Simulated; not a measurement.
Nudged elastic band of SnSi46C48 (charge +1) (part 1 of 6)

The run: nudged elastic band of SnSi46C48 (defect cell, 95 atoms in the cell, total charge +1). Method and program: DFT, PBEsol, PAW, plane waves.

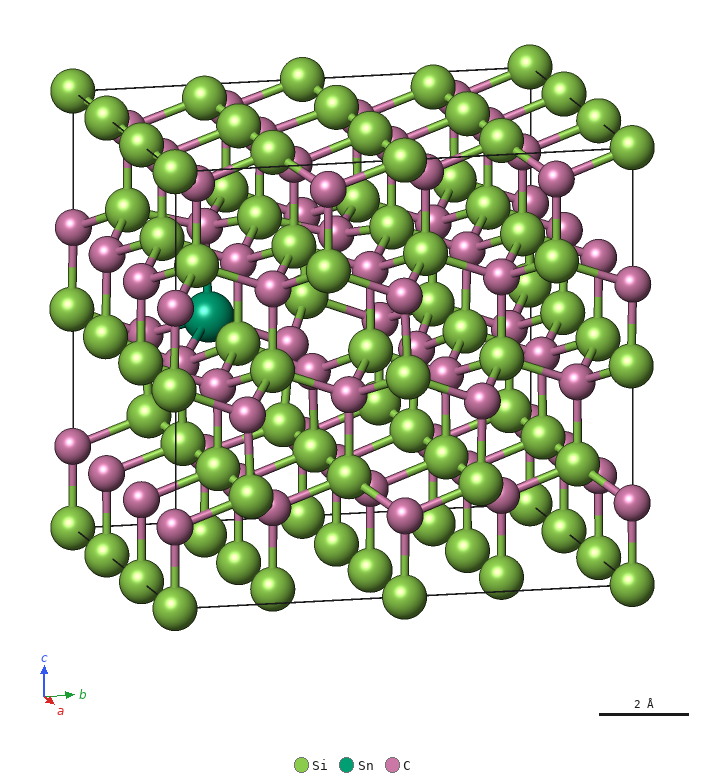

Fig. 1: The structure as given in the input (ball-and-stick view of the cell of the calculation, seen slightly off an axis). An atom can appear more than once, as a periodic image.

Input:
```yaml
crystal:
  lattice:
    - [9.234204, 0.000000, 0.000000]
    - [0.000000, 10.662740, 0.000000]
    - [0.000000, 0.000000, 10.075947]
  atoms:
    - { symbol: Si, position: [0.997182, 0.997065, 0.500574] }
    - { symbol: Si, position: [0.335173, 0.995309, 0.500186] }
    - { symbol: Si, position: [0.997501, 0.509090, 0.501908] }
    - { symbol: Si, position: [0.665313, 0.998421, 0.500955] }
    - { symbol: Si, position: [0.502375, 0.247257, 0.502192] }
    - { symbol: Si, position: [0.161695, 0.748637, 0.501682] }
    - { symbol: Si, position: [0.831812, 0.249606, 0.500714] }
    - { symbol: Si, position: [0.665807, 0.501283, 0.501863] }
    - { symbol: Si, position: [0.499853, 0.744781, 0.502129] }
    - { symbol: Si, position: [0.828796, 0.751519, 0.500528] }
    - { symbol: Si, position: [0.997769, 0.165397, 0.247464] }
    - { symbol: Si, position: [0.336812, 0.164415, 0.246731] }
    - { symbol: Si, position: [0.166642, 0.421459, 0.244158] }
    - { symbol: Si, position: [0.997974, 0.667865, 0.249263] }
    - { symbol: Si, position: [0.666933, 0.166570, 0.250026] }
    - { symbol: Si, position: [0.500817, 0.415839, 0.247886] }
    - { symbol: Si, position: [0.332132, 0.666026, 0.248123] }
    - { symbol: Si, position: [0.166379, 0.916096, 0.249025] }
    - { symbol: Si, position: [0.833536, 0.416454, 0.248563] }
    - { symbol: Si, position: [0.665944, 0.666109, 0.249138] }
    - { symbol: Si, position: [0.499741, 0.915295, 0.250017] }
    - { symbol: Si, position: [0.832284, 0.916468, 0.249903] }
    - { symbol: Si, position: [0.165895, 0.081158, 0.754444] }
    - { symbol: Si, position: [0.998039, 0.334386, 0.754909] }
    - { symbol: Si, position: [0.499421, 0.082110, 0.750859] }
    - { symbol: Si, position: [0.335293, 0.331965, 0.755523] }
    - { symbol: Si, position: [0.165018, 0.584029, 0.749068] }
    - { symbol: Si, position: [0.998292, 0.833343, 0.750277] }
    - { symbol: Si, position: [0.832777, 0.083226, 0.750501] }
    - { symbol: Si, position: [0.666735, 0.332929, 0.750099] }
    - { symbol: Si, position: [0.501728, 0.583968, 0.749697] }
    - { symbol: Si, position: [0.332302, 0.832667, 0.749897] }
    - { symbol: Si, position: [0.832494, 0.584175, 0.750327] }
    - { symbol: Si, position: [0.665763, 0.833616, 0.750708] }
    - { symbol: Si, position: [0.998894, 0.998816, 0.000342] }
    - { symbol: Si, position: [0.333190, 0.998515, 0.000111] }
    - { symbol: Si, position: [0.166185, 0.249514, 0.001055] }
    - { symbol: Si, position: [0.998194, 0.501048, 0.998903] }
    - { symbol: Si, position: [0.666151, 0.000016, 0.000324] }
    - { symbol: Si, position: [0.501327, 0.249305, 0.999710] }
    - { symbol: Si, position: [0.334420, 0.500535, 0.997351] }
    - { symbol: Si, position: [0.165588, 0.749829, 0.998947] }
    - { symbol: Si, position: [0.832183, 0.249897, 0.000141] }
    - { symbol: Si, position: [0.667066, 0.499813, 0.999182] }
    - { symbol: Si, position: [0.499713, 0.750120, 0.999431] }
    - { symbol: Si, position: [0.832144, 0.750165, 0.999701] }
    - { symbol: Sn, position: [0.172577, 0.257207, 0.501455], spin: 0.125 }
    - { symbol: C, position: [0.999149, 0.998693, 0.186814] }
    - { symbol: C, position: [0.333469, 0.997994, 0.186351] }
    - { symbol: C, position: [0.167329, 0.250256, 0.189960] }
    - { symbol: C, position: [0.997949, 0.502274, 0.184664] }
    - { symbol: C, position: [0.665922, 0.999834, 0.187905] }
    - { symbol: C, position: [0.501430, 0.249195, 0.185657] }
    - { symbol: C, position: [0.335335, 0.500650, 0.184824] }
    - { symbol: C, position: [0.165078, 0.749551, 0.186316] }
    - { symbol: C, position: [0.832431, 0.250066, 0.186504] }
    - { symbol: C, position: [0.667320, 0.499995, 0.186391] }
    - { symbol: C, position: [0.499619, 0.749284, 0.186828] }
    - { symbol: C, position: [0.831727, 0.750336, 0.186811] }
    - { symbol: C, position: [0.999340, 0.999955, 0.687694] }
    - { symbol: C, position: [0.332363, 0.999439, 0.687624] }
    - { symbol: C, position: [0.166328, 0.249985, 0.707888], spin: 0.125 }
    - { symbol: C, position: [0.999051, 0.500332, 0.687823] }
    - { symbol: C, position: [0.665966, 0.999775, 0.687537] }
    - { symbol: C, position: [0.499718, 0.248846, 0.688633] }
    - { symbol: C, position: [0.334033, 0.499533, 0.707546], spin: 0.125 }
    - { symbol: C, position: [0.164967, 0.750049, 0.687622] }
    - { symbol: C, position: [0.833776, 0.250078, 0.687719] }
    - { symbol: C, position: [0.667161, 0.499601, 0.687661] }
    - { symbol: C, position: [0.499525, 0.749686, 0.687987] }
    - { symbol: C, position: [0.831598, 0.750295, 0.687363] }
    - { symbol: C, position: [0.987947, 0.159585, 0.432607], spin: 0.125 }
    - { symbol: C, position: [0.350585, 0.156546, 0.431408], spin: 0.125 }
    - { symbol: C, position: [0.159586, 0.438620, 0.425779], spin: 0.125 }
    - { symbol: C, position: [0.994322, 0.672089, 0.437316] }
    - { symbol: C, position: [0.668697, 0.165885, 0.438004] }
    - { symbol: C, position: [0.517832, 0.406704, 0.431750], spin: 0.125 }
    - { symbol: C, position: [0.328996, 0.677053, 0.432898], spin: 0.125 }
    - { symbol: C, position: [0.166432, 0.916149, 0.437215] }
    - { symbol: C, position: [0.835811, 0.416255, 0.436844] }
    - { symbol: C, position: [0.665483, 0.665130, 0.437233] }
    - { symbol: C, position: [0.500278, 0.911986, 0.438085] }
    - { symbol: C, position: [0.830792, 0.916038, 0.437737] }
    - { symbol: C, position: [0.166070, 0.081503, 0.941286] }
    - { symbol: C, position: [0.998403, 0.334097, 0.941365] }
    - { symbol: C, position: [0.499407, 0.082604, 0.938204] }
    - { symbol: C, position: [0.334709, 0.332891, 0.942844] }
    - { symbol: C, position: [0.166047, 0.583122, 0.938101] }
    - { symbol: C, position: [0.998787, 0.832791, 0.937531] }
    - { symbol: C, position: [0.832859, 0.083230, 0.938255] }
    - { symbol: C, position: [0.666567, 0.333339, 0.937220] }
    - { symbol: C, position: [0.501372, 0.583718, 0.938512] }
    - { symbol: C, position: [0.332659, 0.832346, 0.937398] }
    - { symbol: C, position: [0.832439, 0.584003, 0.937053] }
    - { symbol: C, position: [0.665887, 0.833735, 0.938120] }
  symmetry: { detect: false }
kpoints:
  mp_grid: { grid: [1, 1, 1], shift: [0.25, 0.25, 0.25] }
hamiltonian:
  xc: pbesol
total_charge: 1
magnetization:
  spin_polarized: true
scf:
  occupations: { method: fermi_dirac, width: 0.01 }
neb:
  images: 5
  f_tol: 0.06
  max_iterations: 90
  relax_end_points: true
  final_atoms:
    - { symbol: Si, position: [0.997182, 0.997065, 0.500574] }
    - { symbol: Si, position: [0.335173, 0.995309, 0.500186] }
    - { symbol: Si, position: [0.997501, 0.509090, 0.501908] }
    - { symbol: Si, position: [0.665313, 0.998421, 0.500955] }
    - { symbol: Si, position: [0.502375, 0.247257, 0.502192] }
    - { symbol: Si, position: [0.161695, 0.748637, 0.501682] }
    - { symbol: Si, position: [0.831812, 0.249606, 0.500714] }
    - { symbol: Si, position: [0.665807, 0.501283, 0.501863] }
    - { symbol: Si, position: [0.499853, 0.744781, 0.502129] }
    - { symbol: Si, position: [0.828796, 0.751519, 0.500528] }
    - { symbol: Si, position: [0.997769, 0.165397, 0.247464] }
    - { symbol: Si, position: [0.336812, 0.164415, 0.246731] }
    - { symbol: Si, position: [0.166642, 0.421459, 0.244158] }
    - { symbol: Si, position: [0.997974, 0.667865, 0.249263] }
    - { symbol: Si, position: [0.666933, 0.166570, 0.250026] }
    - { symbol: Si, position: [0.500817, 0.415839, 0.247886] }
    - { symbol: Si, position: [0.332132, 0.666026, 0.248123] }
    - { symbol: Si, position: [0.166379, 0.916096, 0.249025] }
    - { symbol: Si, position: [0.833536, 0.416454, 0.248563] }
    - { symbol: Si, position: [0.665944, 0.666109, 0.249138] }
    - { symbol: Si, position: [0.499741, 0.915295, 0.250017] }
    - { symbol: Si, position: [0.832284, 0.916468, 0.249903] }
    - { symbol: Si, position: [0.165895, 0.081158, 0.754444] }
    - { symbol: Si, position: [0.998039, 0.334386, 0.754909] }
    - { symbol: Si, position: [0.499421, 0.082110, 0.750859] }
    - { symbol: Si, position: [0.335293, 0.331965, 0.755523] }
    - { symbol: Si, position: [0.165018, 0.584029, 0.749068] }
    - { symbol: Si, position: [0.998292, 0.833343, 0.750277] }
    - { symbol: Si, position: [0.832777, 0.083226, 0.750501] }
    - { symbol: Si, position: [0.666735, 0.332929, 0.750099] }
    - { symbol: Si, position: [0.501728, 0.583968, 0.749697] }
    - { symbol: Si, position: [0.332302, 0.832667, 0.749897] }
    - { symbol: Si, position: [0.832494, 0.584175, 0.750327] }
    - { symbol: Si, position: [0.665763, 0.833616, 0.750708] }
    - { symbol: Si, position: [0.998894, 0.998816, 0.000342] }
    - { symbol: Si, position: [0.333190, 0.998515, 0.000111] }
    - { symbol: Si, position: [0.166185, 0.249514, 0.001055] }
    - { symbol: Si, position: [0.998194, 0.501048, 0.998903] }
    - { symbol: Si, position: [0.666151, 0.000016, 0.000324] }
    - { symbol: Si, position: [0.501327, 0.249305, 0.999710] }
    - { symbol: Si, position: [0.334420, 0.500535, 0.997351] }
    - { symbol: Si, position: [0.165588, 0.749829, 0.998947] }
    - { symbol: Si, position: [0.832183, 0.249897, 0.000141] }
    - { symbol: Si, position: [0.667066, 0.499813, 0.999182] }
    - { symbol: Si, position: [0.499713, 0.750120, 0.999431] }
    - { symbol: Si, position: [0.832144, 0.750165, 0.999701] }
    - { symbol: Sn, position: [0.333330, 0.500000, 0.499840], spin: 0.125 }
    - { symbol: C, position: [0.999149, 0.998693, 0.186814] }
    - { symbol: C, position: [0.333469, 0.997994, 0.186351] }
    - { symbol: C, position: [0.167329, 0.250256, 0.189960] }
    - { symbol: C, position: [0.997949, 0.502274, 0.184664] }
    - { symbol: C, position: [0.665922, 0.999834, 0.187905] }
    - { symbol: C, position: [0.501430, 0.249195, 0.185657] }
    - { symbol: C, position: [0.335335, 0.500650, 0.184824] }
    - { symbol: C, position: [0.165078, 0.749551, 0.186316] }
    - { symbol: C, position: [0.832431, 0.250066, 0.186504] }
    - { symbol: C, position: [0.667320, 0.499995, 0.186391] }
    - { symbol: C, position: [0.499619, 0.749284, 0.186828] }
    - { symbol: C, position: [0.831727, 0.750336, 0.186811] }
    - { symbol: C, position: [0.999340, 0.999955, 0.687694] }
    - { symbol: C, position: [0.332363, 0.999439, 0.687624] }
    - { symbol: C, position: [0.166328, 0.249985, 0.707888], spin: 0.125 }
    - { symbol: C, position: [0.999051, 0.500332, 0.687823] }
    - { symbol: C, position: [0.665966, 0.999775, 0.687537] }
    - { symbol: C, position: [0.499718, 0.248846, 0.688633] }
    - { symbol: C, position: [0.334033, 0.499533, 0.707546], spin: 0.125 }
    - { symbol: C, position: [0.164967, 0.750049, 0.687622] }
    - { symbol: C, position: [0.833776, 0.250078, 0.687719] }
    - { symbol: C, position: [0.667161, 0.499601, 0.687661] }
    - { symbol: C, position: [0.499525, 0.749686, 0.687987] }
    - { symbol: C, position: [0.831598, 0.750295, 0.687363] }
    - { symbol: C, position: [0.987947, 0.159585, 0.432607], spin: 0.125 }
    - { symbol: C, position: [0.350585, 0.156546, 0.431408], spin: 0.125 }
    - { symbol: C, position: [0.159586, 0.438620, 0.425779], spin: 0.125 }
    - { symbol: C, position: [0.994322, 0.672089, 0.437316] }
    - { symbol: C, position: [0.668697, 0.165885, 0.438004] }
    - { symbol: C, position: [0.517832, 0.406704, 0.431750], spin: 0.125 }
    - { symbol: C, position: [0.328996, 0.677053, 0.432898], spin: 0.125 }
    - { symbol: C, position: [0.166432, 0.916149, 0.437215] }
    - { symbol: C, position: [0.835811, 0.416255, 0.436844] }
    - { symbol: C, position: [0.665483, 0.665130, 0.437233] }
    - { symbol: C, position: [0.500278, 0.911986, 0.438085] }
    - { symbol: C, position: [0.830792, 0.916038, 0.437737] }
    - { symbol: C, position: [0.166070, 0.081503, 0.941286] }
    - { symbol: C, position: [0.998403, 0.334097, 0.941365] }
    - { symbol: C, position: [0.499407, 0.082604, 0.938204] }
    - { symbol: C, position: [0.334709, 0.332891, 0.942844] }
    - { symbol: C, position: [0.166047, 0.583122, 0.938101] }
    - { symbol: C, position: [0.998787, 0.832791, 0.937531] }
    - { symbol: C, position: [0.832859, 0.083230, 0.938255] }
    - { symbol: C, position: [0.666567, 0.333339, 0.937220] }
    - { symbol: C, position: [0.501372, 0.583718, 0.938512] }
    - { symbol: C, position: [0.332659, 0.832346, 0.937398] }
    - { symbol: C, position: [0.832439, 0.584003, 0.937053] }
    - { symbol: C, position: [0.665887, 0.833735, 0.938120] }
```

Hardware: 1 × NVIDIA H100 80GB HBM3, 4 threads of AMD EPYC, 45 GiB of memory available, shared host.

Command:
```bash
dft run in.yaml --threads 4 --pin off --max-ram 42750MiB --runs-dir r --events-out ev --progress --plain --backend cuda --devices 0, --max-vram 37GiB
```

The program's output:
```
Pseudopotentials: kind: paw
Functional definition: PBEsol
  exchange = pbesol_x
  correlation = pbesol_c
parallel-image band execution: 3 concurrent image workers
NEB image 0
Crystal: 95 atoms, lattice volume = 992.097 Å³
Basis set: ecut = 420 eV, 19405 PW (Γ), exchange–correlation on 128×144×144 points (8 copies of the dense FFT grid, shifted against one another)
Bands: 290, of which v1, the nominal top of the filled ones, is band 195 counted from 1 (194 counted from 0)
Symmetry: 1 space group operations
k-points: 1
Non-local potential: Si, projectors of the file, l = 0: 2, l = 1: 2, l = 2: 2
Non-local potential: Sn, projectors of the file, l = 0: 2, l = 1: 2, l = 2: 2, l = 3: 2
Non-local potential: C, projectors of the file, l = 0: 2, l = 1: 2, l = 2: 1
PAW form: soft (Blöchl's): semilocal exchange-correlation on the pseudo side does not see the compensation charge
PAW frozen core: Si, regenerated for the run's functional, and the local potential with it (the file was generated under x = pbe(κ = 0.804, μ = 0.2195149727645171), c = pbe(β = 0.06672455060314922))
PAW frozen core: Sn, regenerated for the run's functional, and the local potential with it (the file was generated under x = pbe(κ = 0.804, μ = 0.2195149727645171), c = pbe(β = 0.06672455060314922))
PAW frozen core: C, regenerated for the run's functional, and the local potential with it (the file was generated under x = pbe(κ = 0.804, μ = 0.2195149727645171), c = pbe(β = 0.06672455060314922))
PAW one-centre angular grid: Si, 110 points (default); XC on 64 Gauss nodes
PAW one-centre angular grid: Sn, 590 points (default); XC on 64 Gauss nodes
PAW one-centre angular grid: C, 110 points (default); XC on 64 Gauss nodes
Initial density: superposition of atomic densities (chi_scale 0.1, normalization cell)
Starting moments: Σ|m| = 1 μB on 8 of 95 sites
Initial wavefunctions: pseudopotential atomic-orbital guess
Functional: x = pbesol(κ = 0.804, μ = 0.12345679012345678), c = pbesol(β = 0.046)
```

Timing: the PBEsol path search behind this (95 atoms in its input) took 11 min on one NVIDIA H100 GPU, with 4 threads of AMD EPYC 7R13. The machine was shared, and the program was a development build.
